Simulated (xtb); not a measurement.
## Energy and gradient calculation of C$_{2}$H$_{7}$AlS

C$_{2}$H$_{7}$AlS, computed with GFN1-xTB (xtb 6.7.1).

The geometry comes from this level: GFN2-xTB.

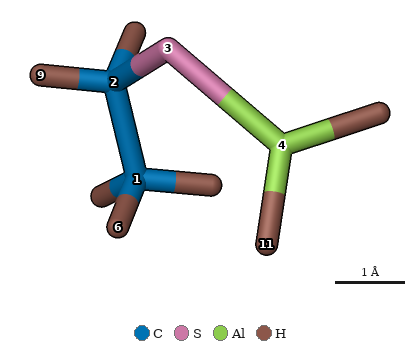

*The input geometry (stick view, seen at a tilt; atoms are numbered from 1 in the order of the input). Sticks mark near contacts.*

Bond lengths as drawn: Al–H 1.54 Å, Al–S 2.19 Å, C–C 1.51 Å, C–H 1.09 to 1.10 Å and C–S 1.85 Å.

### Input (mol.coord)
```
$coord
     -1.694271751556      1.302663806750     -0.377642868745  c
      0.780173430552      2.228138279024      0.715771564225  c
      2.793053006719     -0.358159792400      1.941429031396  s
      1.236580084171     -3.556445669284     -0.178975961263  al
     -2.839559166646      2.891413251506     -1.012704230187  h
     -2.754786052696      0.233154409256      1.032319587361  h
     -1.347733774822      0.059053941395     -2.004942726444  h
      1.889329282140      3.249119509637     -0.684553288646  h
      0.455953119350      3.458898006731      2.333207051553  h
      2.705105152879     -4.657097753311     -2.437671111722  h
     -1.223843330091     -4.850737989302      0.673762952474  h
$end
```

Run on 1 thread of AMD EPYC (Zen 3), 176 GiB of memory available, shared host.

Command:
```bash
xtb --gfn1 --grad --json -- mol.coord | tee run.log
```

### What the program printed
```
* xtb version 6.7.1
   ID    Z sym.   atoms
    1    6 c      1, 2
    2   16 s      3
    3   13 al     4
    4    1 h      5-11

           -------------------------------------------------
          |                Calculation Setup                |
           -------------------------------------------------

          program call               : xtb --gfn1 --grad --json -- mol.coord
          coordinate file            : mol.coord
          omp threads                :                     1

########################################################################
[WARNING] Please study the warnings concerning your input carefully
-1- prog_main_parseArguments: The use of '--gfn1' is discouraged, please use '--gfn 1' next time
########################################################################

           -------------------------------------------------
          |                 G F N 1 - x T B                 |
           -------------------------------------------------

      * Hamiltonian:
        H0-scaling (s, p, d)           1.850000    2.250000    2.000000
        zeta-weighting                 0.000000
      * Dispersion:
        s8                             2.400000
        a1                             0.630000
        a2                             5.000000
        s9                             0.000000
      * Repulsion:
        kExp                           1.500000
        rExp                           1.000000
      * Coulomb:
        alpha                          2.000000
        third order                    atomic
        anisotropic                    false
      * Halogen bond correction:
        rad-scale                      1.300000
        damping                        0.440000

          ...................................................
          :                      SETUP                      :
          :.................................................:
          :  # basis functions                  42          :
          :  # atomic orbitals                  40          :
          :  # shells                           24          :
          :  # electrons                        24          :
          :  # halogen bonds                     0          :
          :  max. iterations                   250          :
          :  Hamiltonian                  GFN1-xTB          :
          :  restarted?                      false          :
          :  GBSA solvation                  false          :
          :  PC potential                    false          :
          :  electronic temp.          300.0000000     K    :
          :  accuracy                    1.0000000          :
          :  -> integral cutoff          0.2500000E+02      :
          :  -> integral neglect         0.1000000E-07      :
          :  -> SCF convergence          0.1000000E-05 Eh   :
          :  -> wf. convergence          0.2000000E-04 e    :
          :  Broyden damping             0.4000000          :
          :  net charge                          0          :
          :  unpaired electrons                  0          :
          ...................................................

 iter      E             dE          RMSdq      gap      omega  full diag
   1    -13.0861116 -0.130861E+02  0.651E+00    4.45       0.0  T
   2    -13.1319088 -0.457972E-01  0.394E+00    5.41       1.0  T
   3    -13.1300363  0.187243E-02  0.106E+00    4.98       1.0  T
   4    -13.1346114 -0.457508E-02  0.207E-01    5.30       1.0  T
   5    -13.1348309 -0.219534E-03  0.260E-02    5.26       1.2  T
   6    -13.1348326 -0.169998E-05  0.221E-03    5.26      13.6  T
   7    -13.1348327 -0.150884E-07  0.346E-04    5.26      87.1  T
   8    -13.1348327 -0.346457E-09  0.827E-05    5.26     364.5  T
   9    -13.1348327 -0.665601E-11  0.373E-05    5.26     807.3  T

   *** convergence criteria satisfied after 9 iterations ***

         #    Occupation            Energy/Eh            Energy/eV
      -------------------------------------------------------------
         1        2.0000           -0.8469976             -23.0480
       ...           ...                  ...                  ...
         6        2.0000           -0.5243422             -14.2681
         7        2.0000           -0.5162971             -14.0492
         8        2.0000           -0.5010477             -13.6342
         9        2.0000           -0.4745519             -12.9132
        10        2.0000           -0.4482082             -12.1964
        11        2.0000           -0.4193320             -11.4106
        12        2.0000           -0.3973937             -10.8136 (HOMO)
        13                         -0.2042090              -5.5568 (LUMO)
        14                         -0.1942345              -5.2854
        15                         -0.1604250              -4.3654
        16                         -0.1209876              -3.2922
        17                         -0.1096039              -2.9825
       ...                                ...                  ...
        40                          1.0990680              29.9072
      -------------------------------------------------------------
                  HL-Gap            0.1931847 Eh            5.2568 eV
             Fermi-level           -0.3008014 Eh           -8.1852 eV

 SCC (total)                   0 d,  0 h,  0 min,  0.016 sec
 SCC setup                      ...        0 min,  0.000 sec (  0.877%)
 Dispersion                     ...        0 min,  0.000 sec (  0.353%)
 classical contributions        ...        0 min,  0.000 sec (  0.173%)
 integral evaluation            ...        0 min,  0.004 sec ( 25.515%)
 iterations                     ...        0 min,  0.004 sec ( 24.594%)
 molecular gradient             ...        0 min,  0.008 sec ( 47.177%)
 printout                       ...        0 min,  0.000 sec (  1.140%)

         :::::::::::::::::::::::::::::::::::::::::::::::::::::
         ::                     SUMMARY                     ::
         :::::::::::::::::::::::::::::::::::::::::::::::::::::
         :: total energy             -13.018912155922 Eh    ::
         :: gradient norm              0.018725377220 Eh/a0 ::
         :: HOMO-LUMO gap              5.256824006084 eV    ::
         ::.................................................::
         :: SCC energy               -13.134832664596 Eh    ::
         :: -> electrostatic           0.009831850162 Eh    ::
         :: repulsion energy           0.119768991278 Eh    ::
         :: dispersion energy         -0.003848482604 Eh    ::
         :: halogen bond corr.         0.000000000000 Eh    ::
         :: add. restraining           0.000000000000 Eh    ::
         :: total charge              -0.000000000000 e     ::
         :::::::::::::::::::::::::::::::::::::::::::::::::::::

           -------------------------------------------------
          |                Property Printout                |
           -------------------------------------------------

    * Orbital Energies and Occupations

         #    Occupation            Energy/Eh            Energy/eV
      -------------------------------------------------------------
         1        2.0000           -0.8469976             -23.0480
         2        2.0000           -0.6609297             -17.9848
         3        2.0000           -0.6190268             -16.8446
         4        2.0000           -0.5637305             -15.3399
         5        2.0000           -0.5514402             -15.0055
         6        2.0000           -0.5243422             -14.2681
         7        2.0000           -0.5162971             -14.0492
         8        2.0000           -0.5010477             -13.6342
         9        2.0000           -0.4745519             -12.9132
        10        2.0000           -0.4482082             -12.1964
        11        2.0000           -0.4193320             -11.4106
        12        2.0000           -0.3973937             -10.8136 (HOMO)
        13                         -0.2042090              -5.5568 (LUMO)
        14                         -0.1942345              -5.2854
        15                         -0.1604250              -4.3654
        16                         -0.1209876              -3.2922
        17                         -0.1096039              -2.9825
        18                         -0.0879691              -2.3938
        19                         -0.0705570              -1.9200
        20                         -0.0469896              -1.2787
        21                         -0.0411875              -1.1208
        22                         -0.0363925              -0.9903
        23                         -0.0287756              -0.7830
       ...                                ...                  ...
        40                          1.0990680              29.9072
      -------------------------------------------------------------
                  HL-Gap            0.1931847 Eh            5.2568 eV
             Fermi-level           -0.3008014 Eh           -8.1852 eV

  Mulliken/CM5 charges         n(s)   n(p)   n(d)
     1c    -0.06986 -0.21573   1.015  3.055  0.000
     2c     0.02410 -0.07007   1.031  2.945  0.000
     3s    -0.19991 -0.20405   1.870  4.340 -0.010
     4al    0.32706  0.12837   1.254  1.093  0.326
     5h     0.03753  0.08913   0.962  0.000  0.000
     6h     0.04560  0.10002   0.954  0.000  0.000
     7h     0.04404  0.10200   0.956  0.000  0.000
     8h     0.02784  0.08421   0.972  0.000  0.000
     9h     0.02959  0.08609   0.970  0.000  0.000
    10h    -0.12996 -0.04716   1.130  0.000  0.000
    11h    -0.13603 -0.05282   1.136  0.000  0.000

Wiberg/Mayer (AO) data.
largest (>0.10) Wiberg bond orders for each atom

 ---------------------------------------------------------------------------
     #   Z sym  total        # sym  WBO       # sym  WBO       # sym  WBO
 ---------------------------------------------------------------------------
     1   6 c    3.998 --     2 c    1.029     5 h    0.978     6 h    0.965
                             7 h    0.940
     2   6 c    3.987 --     1 c    1.029     8 h    0.986     9 h    0.986
                             3 s    0.938
     3  16 s    2.299 --     4 al   1.189     2 c    0.938
     4  13 al   3.107 --     3 s    1.189    11 h    0.861    10 h    0.858
     5   1 h    1.004 --     1 c    0.978
     6   1 h    1.005 --     1 c    0.965
     7   1 h    1.004 --     1 c    0.940
     8   1 h    1.016 --     2 c    0.986
     9   1 h    1.018 --     2 c    0.986
    10   1 h    0.985 --     4 al   0.858
    11   1 h    0.983 --     4 al   0.861
 ---------------------------------------------------------------------------

Topologies differ in total number of bonds
Writing topology from bond orders to xtbtopo.mol

 dipole moment from electron density (au)
     X       Y       Z
  -0.5687   0.3763  -0.4032  total (Debye):    2.014

           -------------------------------------------------
          | TOTAL ENERGY              -13.018912155922 Eh   |
          | GRADIENT NORM               0.018725377220 Eh/α |
          | HOMO-LUMO GAP               5.256824006084 eV   |
           -------------------------------------------------

------------------------------------------------------------------------
------------------------------------------------------------------------
 total:
 *  cpu-time:     0 d,  0 h,  0 min,  0.028 sec
 * ratio c/w:     0.999 speedup
 SCF:
 *  cpu-time:     0 d,  0 h,  0 min,  0.017 sec
 * ratio c/w:     1.000 speedup
```

### Standard error
```
normal termination of xtb
```

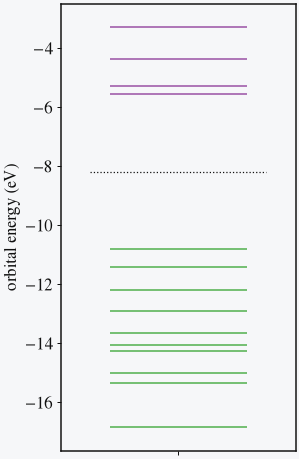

*Orbital energies near the frontier; the dotted line parts filled from empty levels, and levels within 0.02 eV of each other stand side by side.*

Highest filled −10.81 eV, lowest empty −5.56 eV, 5.25 eV apart.

### Key numbers

| quantity | value |
| --- | --- |
| outcome | converged |
| electrons treated | 24 |
| total energy | −13.018912 hartree |
| dispersion energy | −0.003848 hartree |
| basis functions | 42 |
| largest force | 0.606 eV/Å |
| HOMO | −10.81 eV |
| LUMO | −5.56 eV |
| dipole moment | 2.01 D |
| peak memory | 0.069 GiB |
